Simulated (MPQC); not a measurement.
# ZrO2 (zirconia) at UHF/STO-3G

What is the energy change on altering one bond length of ZrO2 (zirconia) at UHF/STO-3G? 

The calculation is run with MPQC 2.3.1.

6 further runs of the same task are left out: 5 that didn't finish, 1 set aside as unsound or not needed.

## 1. Starting point

ZrO2 has 3 atoms, charge 0, and is taken as a singlet. SMILES: `[O]=[Zr]=[O]`. The shape is that of a PBE0-D4/def2-TZVP optimisation.

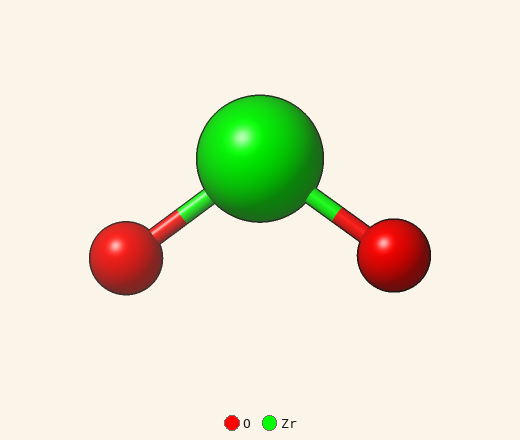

The structure, seen from a chosen angle (oxygen red, zirconium green).

## 2. The energy at UHF/STO-3G

Input file mol.in:

```
molecule<Molecule>: (
   symmetry = c1
   unit = bohr
   { atoms geometry } = {
      O  [ 1.23682575     2.36688197     0.73396963 ]
      Zr [ 0.65856955    -0.91028107     0.66480565 ]
      O  [ -1.89539530    -1.45660090    -1.39858630 ]
   }
)
basis<GaussianBasisSet>: (
   name = "STO-3G"
   molecule = $:molecule
   basisdir = "."
   puream = no
)
mpqc: (
   checkpoint = no
   savestate = no
   restart = no
   do_energy = yes
   do_gradient = no
   optimize = no
   mole<UHF>: (
      molecule = $:molecule
      basis = $:basis
      total_charge = 0
      multiplicity = 1
      memory = 1000000000
      print_evals = yes
      maxiter = 80
   )
)
```

The basis set STO-3G is read from a file made from the Basis Set Exchange's data (not shown).

Started as:

```console
mpqc mol.in > mol.out
```

Standard output:

```text
MPQC: Massively Parallel Quantum Chemistry
                                   Version 2.3.1

  Using IntegralV3 by default for molecular integrals evaluation

  USCF::init: total charge = 0

  alpha = [ 28 ]
  beta  = [ 28 ]

  Molecular formula O2Zr

  MPQC options:
    matrixkit     = <ReplSCMatrixKit>
    restart       = no
    checkpoint    = no
    savestate     = no
    do_energy     = yes
    do_gradient   = no
    optimize      = no
    write_pdb     = no
    print_mole    = yes
    print_timings = yes

  SCF::compute: energy accuracy = 1.0000000e-06

  nuclear repulsion energy =  204.1682182194

  Starting from core Hamiltonian guess

  Using symmetric orthogonalization.
  n(basis):            39
  Maximum orthogonalization residual = 3.48049
  Minimum orthogonalization residual = 0.000503016
  Beginning iterations.  Basis is STO-3G.
  iter     1 energy = -3648.1588714261 delta = 5.43719e-01
  iter     2 energy = -3652.4329970248 delta = 8.62565e-01
  iter     3 energy = -3652.6458644739 delta = 7.07690e-02
  iter     4 energy = -3652.7063482448 delta = 4.62228e-02
  iter     5 energy = -3652.7311594867 delta = 1.29157e-02
  iter     6 energy = -3652.7352869927 delta = 6.23875e-03
  iter     7 energy = -3652.7366878790 delta = 3.73027e-03
  iter     8 energy = -3652.7375575197 delta = 3.24895e-03
  iter     9 energy = -3652.7382847410 delta = 4.29911e-03
  iter    10 energy = -3652.7384421154 delta = 1.76000e-03
  iter    11 energy = -3652.7384895016 delta = 9.76431e-04
  iter    12 energy = -3652.7385045379 delta = 5.86704e-04
  iter    13 energy = -3652.7385091113 delta = 3.44811e-04
  iter    14 energy = -3652.7385100270 delta = 1.62473e-04
  iter    15 energy = -3652.7385102553 delta = 7.38471e-05
  iter    16 energy = -3652.7385103487 delta = 4.56232e-05
  iter    17 energy = -3652.7385103943 delta = 3.17481e-05
  iter    18 energy = -3652.7385104072 delta = 1.69011e-05
  iter    19 energy = -3652.7385104131 delta = 1.09718e-05
  iter    20 energy = -3652.7385104162 delta = 9.25000e-06
  iter    21 energy = -3652.7385104168 delta = 3.73729e-06
  iter    22 energy = -3652.7385104169 delta = 1.35062e-06
  iter    23 energy = -3652.7385104170 delta = 1.36561e-06

  <S^2>exact = 0.000000
  <S^2>      = -0.000000

  total scf energy = -3652.7385104170
Value of the MolecularEnergy: -3652.7385104170

  Function Parameters:
    value_accuracy    = 9.528130e-07 (1.000000e-06) (computed)
    gradient_accuracy = 0.000000e+00 (1.000000e-06)
    hessian_accuracy  = 0.000000e+00 (1.000000e-04)

  Molecule:
    Molecular formula: O2Zr
    molecule<Molecule>: (
      symmetry = c1
      unit = "bohr"
      {  n atoms                        geometry                     }={
         1     O [    1.2368257500     2.3668819700     0.7339696300]
         2    Zr [    0.6585695500    -0.9102810700     0.6648056500]
         3     O [   -1.8953953000    -1.4566009000    -1.3985863000]
      }
    )
    Atomic Masses:
       15.99491   91.22000   15.99491

  Electronic basis:
    GaussianBasisSet:
      nbasis = 39
      nshell = 17
      nprim  = 51
      name = "STO-3G"
  SCF Parameters:
    maxiter = 80
    density_reset_frequency = 10
    level_shift = 0.250000

  UnrestrictedSCF Parameters:
    charge = 0
    nalpha = 28
    nbeta = 28
    alpha = [ 28 ]
    beta  = [ 28 ]

                        CPU Wall
mpqc:                  0.85 0.85
  calc:                0.85 0.85
    vector:            0.85 0.85
      density:         0.00 0.00
      evals:           0.01 0.01
      extrap:          0.01 0.01
      fock:            0.80 0.80
  input:               0.01 0.01
```

Run time: 0.93 s. Hardware: 1 thread of Arm Neoverse V1, shared host; peak memory 0.1 GiB.

## 3. The distorted shape, same level

mol.in, as its differences from that of step 2:

```diff
@@ -1 +1,2 @@
+% emacs should use -*- KeyVal -*- mode
 molecule<Molecule>: (
@@ -4,4 +5,4 @@
    { atoms geometry } = {
-      O  [ 1.23682575     2.36688197     0.73396963 ]
-      Zr [ 0.65856955    -0.91028107     0.66480565 ]
+      O  [ 1.49223357     2.42151584     0.94031827 ]
+      Zr [ 0.91397738    -0.85564720     0.87115429 ]
       O  [ -1.89539530    -1.45660090    -1.39858630 ]
```

The basis set STO-3G is read from a file made from the Basis Set Exchange's data (not shown).

Started as:

```console
mpqc mol.in > mol.out
```

Standard output:

```text
MPQC: Massively Parallel Quantum Chemistry
                                   Version 2.3.1

  Using IntegralV3 by default for molecular integrals evaluation

  USCF::init: total charge = 0

  alpha = [ 28 ]
  beta  = [ 28 ]

  Molecular formula O2Zr

  MPQC options:
    matrixkit     = <ReplSCMatrixKit>
    restart       = no
    checkpoint    = no
    savestate     = no
    do_energy     = yes
    do_gradient   = no
    optimize      = no
    write_pdb     = no
    print_mole    = yes
    print_timings = yes

  SCF::compute: energy accuracy = 1.0000000e-06

  nuclear repulsion energy =  194.8549118942

  Starting from core Hamiltonian guess

  Using symmetric orthogonalization.
  n(basis):            39
  Maximum orthogonalization residual = 3.45035
  Minimum orthogonalization residual = 0.000503011
  Beginning iterations.  Basis is STO-3G.
  iter     1 energy = -3648.0009629448 delta = 5.43009e-01
  iter     2 energy = -3652.2940773802 delta = 8.63758e-01
  iter     3 energy = -3652.5607371759 delta = 8.51961e-02
  iter     4 energy = -3652.6477838909 delta = 5.89783e-02
  iter     5 energy = -3652.6985684215 delta = 1.70320e-02
  iter     6 energy = -3652.7052017835 delta = 7.38662e-03
  iter     7 energy = -3652.7067663580 delta = 3.84402e-03
  iter     8 energy = -3652.7079532904 delta = 4.55841e-03
  iter     9 energy = -3652.7083843512 delta = 2.79844e-03
  iter    10 energy = -3652.7085670580 delta = 1.88655e-03
  iter    11 energy = -3652.7086211438 delta = 1.05770e-03
  iter    12 energy = -3652.7086414318 delta = 5.41876e-04
  iter    13 energy = -3652.7086489050 delta = 3.57431e-04
  iter    14 energy = -3652.7086532798 delta = 2.74811e-04
  iter    15 energy = -3652.7086549915 delta = 1.71352e-04
  iter    16 energy = -3652.7086557682 delta = 1.23014e-04
  iter    17 energy = -3652.7086561287 delta = 8.75009e-05
  iter    18 energy = -3652.7086563496 delta = 7.71949e-05
  iter    19 energy = -3652.7086563815 delta = 2.44522e-05
  iter    20 energy = -3652.7086564129 delta = 3.00501e-05
  iter    21 energy = -3652.7086564324 delta = 8.90818e-06
  iter    22 energy = -3652.7086564340 delta = 3.94642e-06
  iter    23 energy = -3652.7086564354 delta = 5.99933e-06
  iter    24 energy = -3652.7086564358 delta = 2.64720e-06
  iter    25 energy = -3652.7086564359 delta = 1.01554e-06

  <S^2>exact = 0.000000
  <S^2>      = -0.000000

  total scf energy = -3652.7086564359
Value of the MolecularEnergy: -3652.7086564359

  Function Parameters:
    value_accuracy    = 9.399885e-07 (1.000000e-06) (computed)
    gradient_accuracy = 0.000000e+00 (1.000000e-06)
    hessian_accuracy  = 0.000000e+00 (1.000000e-04)

  Molecule:
    Molecular formula: O2Zr
    molecule<Molecule>: (
      symmetry = c1
      unit = "bohr"
      {  n atoms                        geometry                     }={
         1     O [    1.4922335700     2.4215158400     0.9403182700]
         2    Zr [    0.9139773800    -0.8556472000     0.8711542900]
         3     O [   -1.8953953000    -1.4566009000    -1.3985863000]
      }
    )
    Atomic Masses:
       15.99491   91.22000   15.99491

  Electronic basis:
    GaussianBasisSet:
      nbasis = 39
      nshell = 17
      nprim  = 51
      name = "STO-3G"
  SCF Parameters:
    maxiter = 80
    density_reset_frequency = 10
    level_shift = 0.250000

  UnrestrictedSCF Parameters:
    charge = 0
    nalpha = 28
    nbeta = 28
    alpha = [ 28 ]
    beta  = [ 28 ]

                        CPU Wall
mpqc:                  0.88 0.88
  calc:                0.88 0.88
    vector:            0.88 0.88
      density:         0.00 0.00
      evals:           0.02 0.02
      extrap:          0.01 0.01
      fock:            0.83 0.83
  input:               0.01 0.01
```

It took 0.95 s on 1 thread of Arm Neoverse V1, shared host; peak memory 0.1 GiB.

## 4. Summary of results

At UHF/STO-3G:

```
                                                          quantity           value
                                         first shape: total energy  -3652.73851 Eh
                                     distorted shape: total energy  -3652.70866 Eh
energy change with the Zr2–O3 bond stretched from 1.761 to 1.938 Å        0.812 eV
```

With the Zr2–O3 bond stretched from 1.761 to 1.938 Å the energy rises by 0.81 eV (18.7 kcal/mol). The first shape isn't relaxed at this level, so the change isn't measured from a minimum. The minimal basis adds a large error of its own. Relativity is left out (first shape) although the molecule holds a heavy atom. Relativity is left out (distorted shape) although the molecule holds a heavy atom.
